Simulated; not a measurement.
Input of the run:

```
crystal:
  lattice:
    - [4.2519761084, 0.0, 0.0]
    - [0.0, 4.2519761084, 0.0]
    - [0.0, 0.0, 24.0198034191]
  atoms:
    - { symbol: Th, position: [0.0, 0.0, 0.3122423556] }
    - { symbol: Ge, position: [0.5, 0.5, 0.3122423556] }
    - { symbol: Th, position: [0.5, 0.5, 0.4374141185] }
    - { symbol: Ge, position: [0.0, 0.0, 0.4374141185] }
    - { symbol: Th, position: [0.0, 0.0, 0.5625858815] }
    - { symbol: Ge, position: [0.5, 0.5, 0.5625858815] }
    - { symbol: Th, position: [0.5, 0.5, 0.6877576444] }
    - { symbol: Ge, position: [0.0, 0.0, 0.6877576444] }
basis:
  ecutwfc: 420
kpoints:
  mp_grid: { grid: [8, 8, 1] }
hamiltonian:
  xc: pbesol
scf:
  occupations: { method: gaussian, width: 0.1 }
output:
  forces: true
  eigenvalues: true
  write_density: true
  write_potential: true
  elf: true
  volumetric_format: npy
relax:
  adjacent_minimum: "off"
  f_tol: 0.02
  max_steps: 60
efield:
  axis: 3
  dipole_correction: true
  ramp_width: 0.04
```

Launched with:
```bash
dft run input.yaml --threads 2 --pin off --max-ram 4096MiB --backend cpu --events-out ev --progress --plain --runs-dir out
```

What does the potential across the slab give for the work function?

The work function is 3.91 eV, the same on both faces. The two vacuum levels agree, so the slab has no net dipole along its normal. The outermost atoms are 9.1 Å apart, which leaves 14.9 Å of vacuum in a cell 24.0 Å high.

Spin-orbit coupling is left out, which matters for Th.

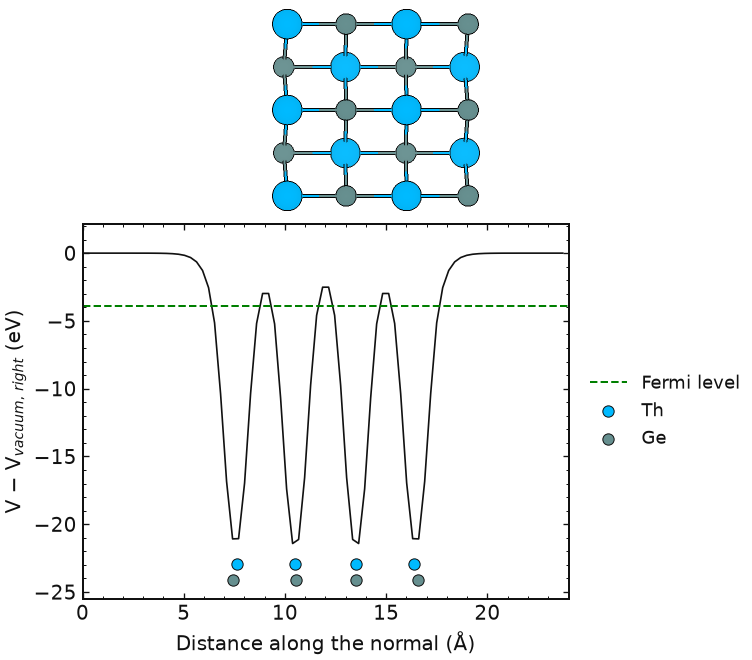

Plane-averaged electrostatic potential energy of an electron across the slab; circles at the bottom mark the heights of the atoms (positions after relaxation). The structure is drawn too.

Time and hardware: the PBEsol relaxation behind this (8 atoms in its input) took 2.1 min (wall time) on 2 threads of Arm Neoverse V2, with a peak memory of 0.81 GiB. The host was shared, and the program was a development build.
